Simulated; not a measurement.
A series of calculations on BNH₄F₂

Part 1: Relaxation

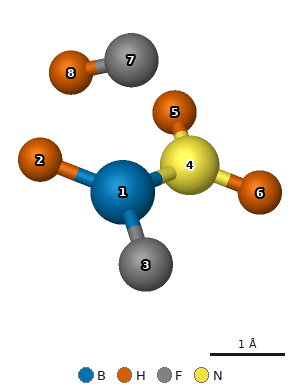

Starting structure of BNH4F2. The picture is a ball-and-stick view, seen from a free direction.

The run was meant to prepare an end point of a later path (reaction) calculation, from a guessed geometry; whether the relaxed structure still is that end point isn't judged here.

Computed with RKS PBE/cc-pVDZ.

The input:
```yaml
crystal:
  periodic: [false, false, false]
  atoms:
    - { symbol: B, position_ang: [-0.098248, -0.125223, -0.09211] }
    - { symbol: H, position_ang: [-0.070877, -0.482832, 1.058233] }
    - { symbol: F, position_ang: [1.070868, 0.184828, -0.71356] }
    - { symbol: "N", position_ang: [-1.290108, -0.192484, -0.819873] }
    - { symbol: H, position_ang: [-2.181924, -0.436517, -0.39228] }
    - { symbol: H, position_ang: [-1.348491, 0.083504, -1.801822] }
    - { symbol: F, position_ang: [-0.13845, 2.071959, 1.154119] }
    - { symbol: H, position_ang: [-0.061471, 1.280664, 1.642693] }
basis:
  gaussian: { orbitals: cc-pVDZ }
hamiltonian:
  xc: pbe
relax:
  f_tol: 0.03
  max_steps: 50
output:
  orbitals: {}
```

Run as
```bash
dft run input.yaml --threads 1 --pin off --max-ram 2048MiB --backend cpu --events-out ev --progress --plain --runs-dir out
```

Where does the relaxation end?

The energy falls by 0.038 eV in 5 accepted moves (8 points after the start). Largest force component: 0.52 eV/Å at the start, 0.028 eV/Å at the end. The line search rejected the trial steps at points 2, 4, 7 of the run, counted from 0. The forces were under the threshold at step 6 (counted from 0), but the run went on from there. F7 moves most after the best rigid fit: 0.27 Å. By element the largest moves are F 0.27 Å, H 0.13 Å, B 0.05 Å, N 0.03 Å. Among the contacts that change: B1–H2 1.205 → 1.225 Å, F7–H8 0.933 → 0.944 Å, B1–F3 1.360 → 1.355 Å. The run took 15 s on 1 thread of Arm Neoverse V2, with other jobs on the host, peak memory 0.13 GiB.

History of the run:

```
step  E − E(0), eV  largest force component, eV/Å      note
   0        0.0000                         0.5156          
   1       -0.0150                         1.0540          
   2       -0.0134                         1.2670  rejected
   3       -0.0321                         0.3677          
   4       -0.0229                         0.3260  rejected
   5       -0.0367                         0.0920          
   6       -0.0374                         0.0260          
   7       -0.0374                         0.0679  rejected
   8       -0.0377                         0.0275
```

Final geometry:

```xyz
8

B    -0.0926   -0.1323   -0.1379
H    -0.0725   -0.3583    1.0659
F     1.0771    0.1177   -0.7756
N    -1.2917   -0.2142   -0.8457
H    -2.1861   -0.3905   -0.3926
H    -1.3518   -0.0334   -1.8485
F    -0.1459    2.1615    1.4112
H    -0.0551    1.2336    1.5587
```

After the run, drawn alike:

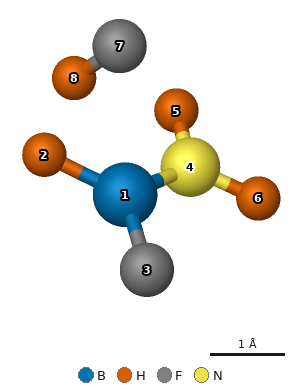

Part 2: Relaxation

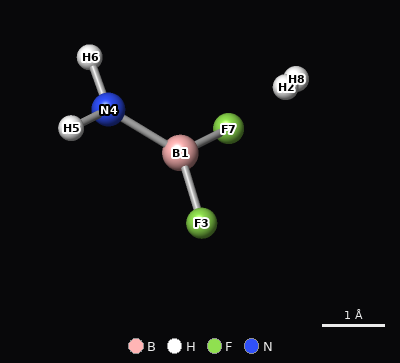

This is the input geometry for a relaxation of BNH$_{4}$F$_{2}$. The picture is a ball-and-stick view, seen face on.

The run was meant to prepare an end point of a later path (reaction) calculation, from a guessed geometry; whether the relaxed structure still is that end point isn't judged here.

Theory: RKS PBE/cc-pVDZ.

Input
```yaml
crystal:
  periodic: [false, false, false]
  atoms:
    - { symbol: B, position_ang: [-0.073608, 0.459508, -0.423342] }
    - { symbol: H, position_ang: [-0.111703, 0.030381, 1.934758] }
    - { symbol: F, position_ang: [0.972024, -0.400429, -0.459266] }
    - { symbol: "N", position_ang: [-1.346039, 0.052661, -0.84453] }
    - { symbol: H, position_ang: [-1.529535, -0.895738, -1.162141] }
    - { symbol: H, position_ang: [-2.149591, 0.676314, -0.850938] }
    - { symbol: F, position_ang: [0.165259, 1.715931, -0.02119] }
    - { symbol: H, position_ang: [-0.045507, 0.745273, 1.86205] }
basis:
  gaussian: { orbitals: cc-pVDZ }
hamiltonian:
  xc: pbe
relax:
  f_tol: 0.03
  max_steps: 50
output:
  orbitals: {}
```

Command:
```bash
dft run input.yaml --threads 1 --pin off --max-ram 2048MiB --backend cpu --events-out ev --progress --plain --runs-dir out
```

> What does the optimiser find from here?

Over 20 accepted moves (24 points after the start) the energy falls by 0.180 eV. Largest force component: 1.9 eV/Å at the start, 0.011 eV/Å at the end. The line search rejected the trial steps at points 6, 8, 18, 19 of the run, counted from 0. The forces were under the threshold at step 20 (counted from 0), but the run went on from there. H2 moves most after the best rigid fit: 1.52 Å. By element the largest moves are H 1.52 Å, F 0.90 Å, B 0.42 Å, N 0.33 Å. Among the contacts that change: H2–H8 0.722 → 0.770 Å, B1–F7 1.341 → 1.356 Å.

Final geometry:

```xyz
8

B    -0.0639    0.2664   -0.7994
H    -0.0950    0.7152    3.2967
F     0.9831   -0.3814   -1.3577
N    -1.3835   -0.0221   -1.1689
H    -1.6133   -0.7263   -1.8667
H    -2.1816    0.4554   -0.7561
F     0.2117    1.2094    0.1359
H     0.0237    0.8672    2.5517
```

The end point in the same view:

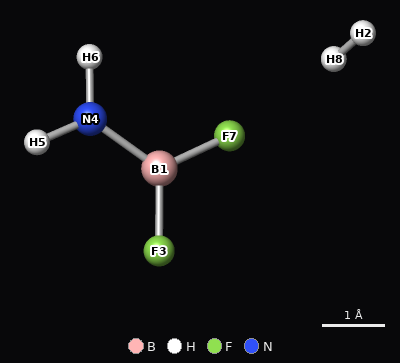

Part 3: Path

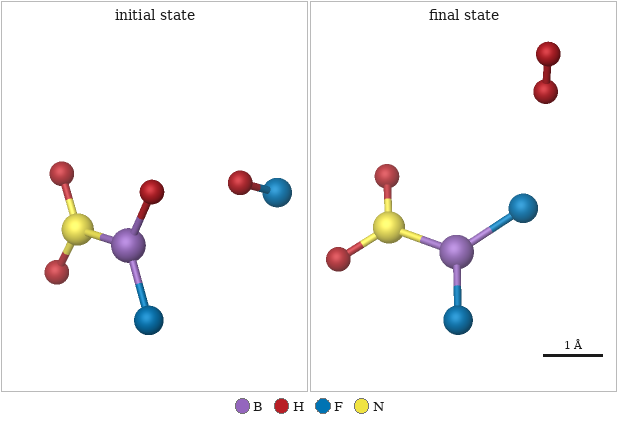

The two relaxed end points of a path for BNH$_{4}$F$_{2}$. The picture is a ball-and-stick view, seen at a tilt.

Level of theory: RKS PBE/cc-pVDZ.

Run with 5 movable images; climbing image; force threshold 0.03 eV/Å; iteration limit 60.

Start:
```xyz
8

B    -0.0924   -0.1322   -0.1378
H    -0.0724   -0.3580    1.0661
F     1.0772    0.1180   -0.7755
N    -1.2915   -0.2146   -0.8457
H    -2.1859   -0.3912   -0.3926
H    -1.3515   -0.0341   -1.8485
F    -0.1466    2.1619    1.4108
H    -0.0556    1.2341    1.5585
```

End:
```xyz
8

B    -0.0848    0.4163   -0.8027
H    -0.0988    0.5064    3.3169
F     1.0481    0.0183   -1.4238
N    -1.3394   -0.0745   -1.1852
H    -1.4552   -0.7476   -1.9396
H    -2.2003    0.2139   -0.7259
F     0.0388    1.3117    0.2087
H    -0.0271    0.7394    2.5870
```

Predict the minimum-energy path and its barrier.

Answer. The energy climbs by 81.7 kJ/mol to image 2 and then falls by 198.6 kJ/mol, so the end point sits at −116.9 kJ/mol. Breaking: B1–H2 (1.23 → 1.24 at the top → 4.12 Å), F7–H8 (0.94 → 0.95 at the top → 2.45 Å). Forming: B1–F7 (2.77 → 2.30 at the top → 1.36 Å), H2–H8 (1.67 → 1.77 at the top → 0.77 Å). The band converged in 27 iterations, with a climbing image at the top. At the top, the vibrational analysis gives one imaginary mode (456i cm⁻¹), as a transition state must have.

Energies of the converged images:

| image | path (Å) | E (kJ/mol) |
| --- | --- | --- |
| 0 | 0.00 | 0.0 |
| 1 | 1.06 | 27.3 |
| 2 | 2.13 | 81.7 |
| 3 | 3.20 | 9.2 |
| 4 | 4.28 | -111.7 |
| 5 | 5.35 | -116.0 |
| 6 | 6.43 | -116.9 |

The geometry at the top of the path:

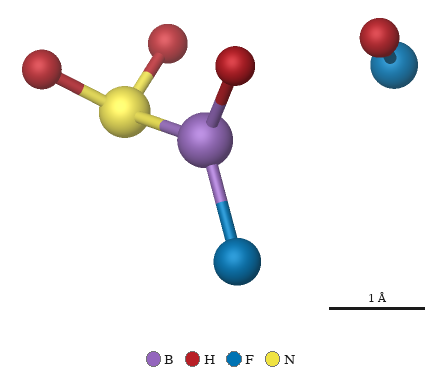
